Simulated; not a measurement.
# Calculations on CH5NO2Si

Part 1: Relaxation

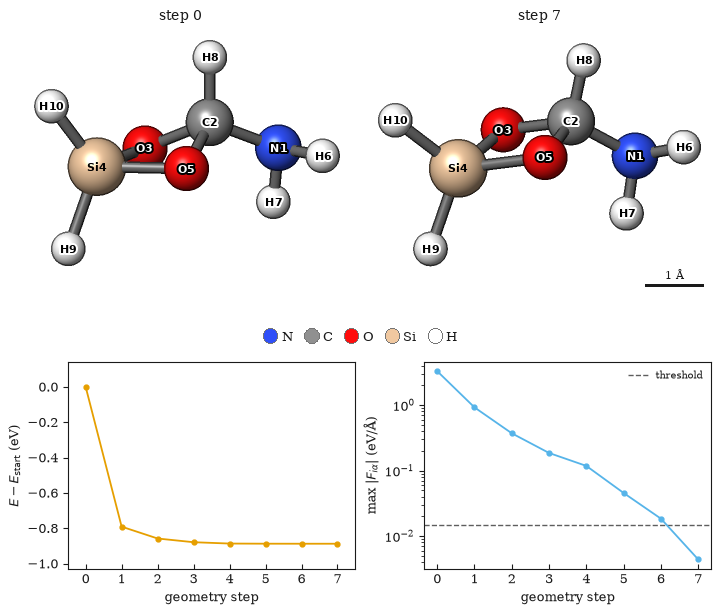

First and last geometry of a relaxation of CH5NO2Si, with the history of the run. A ball-and-stick model, seen from a free direction.

The run was meant to prepare an end point of a later path (inversion) calculation, from a guessed geometry; whether the relaxed structure still is that end point isn't judged here.

Computed with RKS PBE0-D4/6-31G* in the program. Settings: no spin polarisation; force threshold 0.015 eV/Å; at most 40 steps.

**Did the run converge, and what did it change?**

It converged. Over 7 geometry steps the energy falls by 0.888 eV. Largest force component: 3.3 eV/Å at the start, 0.0044 eV/Å at the end. H10 moves most after the best rigid fit: 0.36 Å. By element the largest moves are H 0.36 Å, O 0.32 Å, N 0.15 Å, Si 0.06 Å, C 0.04 Å. Near-neighbour distances that change, for instance: Si4–H10 1.404 → 1.486 Å, N1–H6 1.090 → 1.014 Å, C2–H8 1.148 → 1.096 Å, O3–Si4 1.639 → 1.682 Å. Bond angles that change, for instance: H9–Si4–H10 122.8° → 109.4°, O5–Si4–H9 108.2° → 116.5°, O3–Si4–H9 107.3° → 115.6°. Among other motions, torsion angles change about N1–C2 by about 20°. Cost: 44 s on 1 thread of Arm Neoverse V1, with other jobs on the host, peak memory 0.18 GiB.

Part 2: Relaxation

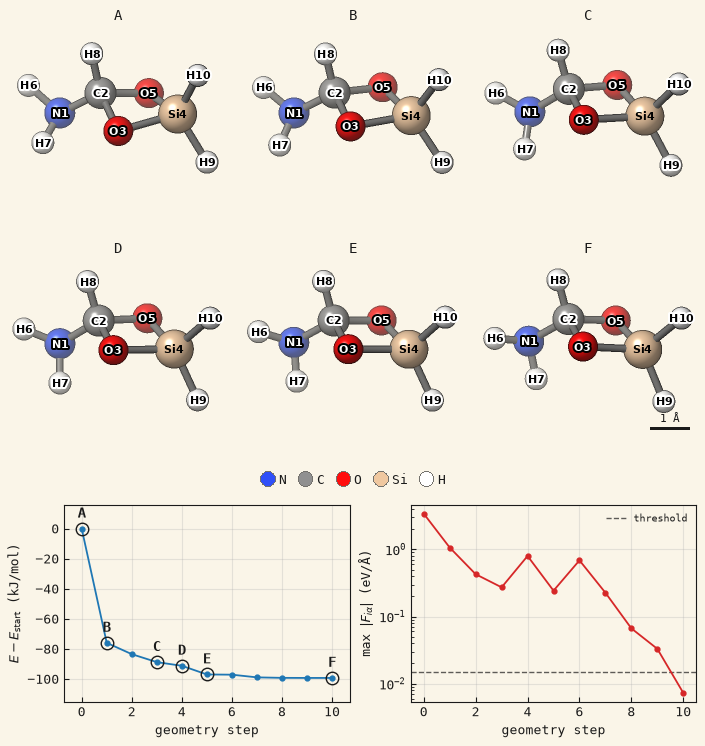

Frames of a relaxation of CH5NO2Si, marked on the history of the run. Style: ball-and-stick. Shown at a tilt.

The run was meant to prepare an end point of a later path (inversion) calculation, from a guessed geometry; whether the relaxed structure still is that end point isn't judged here.

All numbers below come from RKS PBE0-D4/6-31G*. (no spin polarisation; force threshold 0.015 eV/Å; at most 40 steps)

What happens along the run?

Answer. The atom that moves furthest after the best rigid fit is H7 (0.90 Å). By element the largest moves are H 0.90 Å, O 0.56 Å, C 0.19 Å, Si 0.14 Å, N 0.13 Å. Near-neighbour distances that change, for instance: Si4–H10 1.404 → 1.486 Å, N1–H6 1.090 → 1.014 Å, C2–H8 1.148 → 1.095 Å, C2–O5 1.462 → 1.426 Å. Bond angles that change, for instance: H9–Si4–H10 122.8° → 109.5°, O3–Si4–H9 107.3° → 116.5°, H6–N1–H7 101.3° → 109.4°. Among other motions, torsion angles change about N1–C2 by about 60°. The energy falls by 99.3 kJ/mol in 10 geometry steps. Largest force component: 3.4 eV/Å at the start, 0.0073 eV/Å at the end. From step 0 to 1: O and H atoms move most (0.19 Å), energy −75.9 kJ/mol. From step 1 to 3: H7 moves most (0.31 Å), energy −12.8 kJ/mol. From step 3 to 4: H7 moves most (0.20 Å), energy −2.43 kJ/mol. From step 4 to 5: H7 moves most (0.20 Å), energy −5.77 kJ/mol. From step 5 to 10: H6 moves most (0.22 Å), energy −2.32 kJ/mol.

Part 3: Path

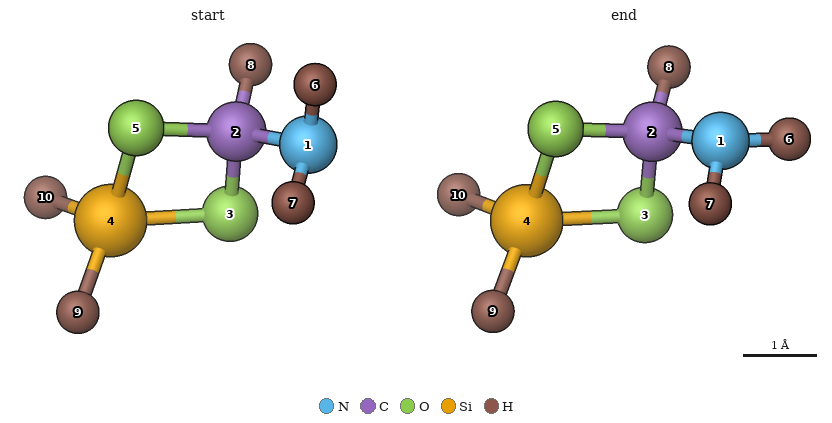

The two relaxed end points of a path for CH$_{5}$NO$_{2}$Si. A ball-and-stick model, seen from a free direction.

Computed with RKS PBE0-D4/6-31G*.

The input:
```yaml
crystal:
  periodic: [false, false, false]
  atoms:
    - { symbol: "N", position_ang: [-0.699868, 0.941612, 1.297682] }
    - { symbol: C, position_ang: [0.313569, 0.497874, 0.436454] }
    - { symbol: O, position_ang: [0.567883, -0.894768, 0.610915] }
    - { symbol: Si, position_ang: [0.336601, -1.111396, -1.041303] }
    - { symbol: O, position_ang: [-0.010333, 0.524616, -0.992224] }
    - { symbol: H, position_ang: [-0.843219, 1.941785, 1.208727] }
    - { symbol: H, position_ang: [-1.573436, 0.459, 1.108397] }
    - { symbol: H, position_ang: [1.218112, 1.095261, 0.595489] }
    - { symbol: H, position_ang: [-0.782661, -2.015387, -1.419545] }
    - { symbol: H, position_ang: [1.556452, -1.489796, -1.801493] }
basis:
  gaussian: { orbitals: "6-31G*" }
hamiltonian:
  xc: pbe0
  dispersion: d4
neb:
  order_check: false
  images: 5
  f_tol: 0.03
  max_iterations: 58
  initial_path: idpp
  final_atoms:
    - { symbol: "N", position_ang: [-0.81372197, 1.21328706, 0.96033611] }
    - { symbol: C, position_ang: [0.26138056, 0.62072968, 0.28331501] }
    - { symbol: O, position_ang: [0.53494983, -0.77749398, 0.62641653] }
    - { symbol: Si, position_ang: [0.35258471, -1.14915521, -0.99467796] }
    - { symbol: O, position_ang: [-0.01329971, 0.48880256, -1.109945] }
    - { symbol: H, position_ang: [-0.59533495, 1.35381937, 1.94078561] }
    - { symbol: H, position_ang: [-1.65100691, 0.64379712, 0.88024812] }
    - { symbol: H, position_ang: [1.17258855, 1.20245392, 0.46053644] }
    - { symbol: H, position_ang: [-0.75524507, -2.07971523, -1.34075032] }
    - { symbol: H, position_ang: [1.59020495, -1.56772431, -1.70316553] }
```

Run as
```bash
dft run input.yaml --threads 1 --pin off --max-ram 2048MiB --backend cpu --events-out ev --progress --plain --runs-dir out
```

### What barrier does the band find between them, and by what path?

The two ends have the same energy, and the highest point, image 3, lies 3.05 kcal/mol above the start. The motion is an umbrella inversion at N1. No bond forms or breaks between the ends. Among the angles between lasting bonds that change up to the highest image: C2–N1–H6 111.1° → 121.2°, H6–N1–H7 109.3° → 118.7°. The band converged in 5 iterations, with a climbing image at the top. At the top, the vibrational analysis gives one imaginary mode (554i cm⁻¹), as a transition state must have.

Energies of the converged images:

```csv
image,path (Å),E (kcal/mol)
0,0.00,0.00
1,0.25,0.27
2,0.50,1.51
3,0.75,3.05
4,1.00,1.52
5,1.26,0.27
6,1.51,0.00
```

The geometry at the top of the path:

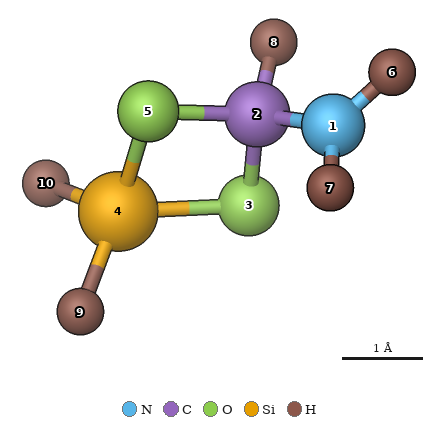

Cost: 2.3 min on 1 thread of Arm Neoverse V1, on a shared host, peak memory 0.18 GiB.
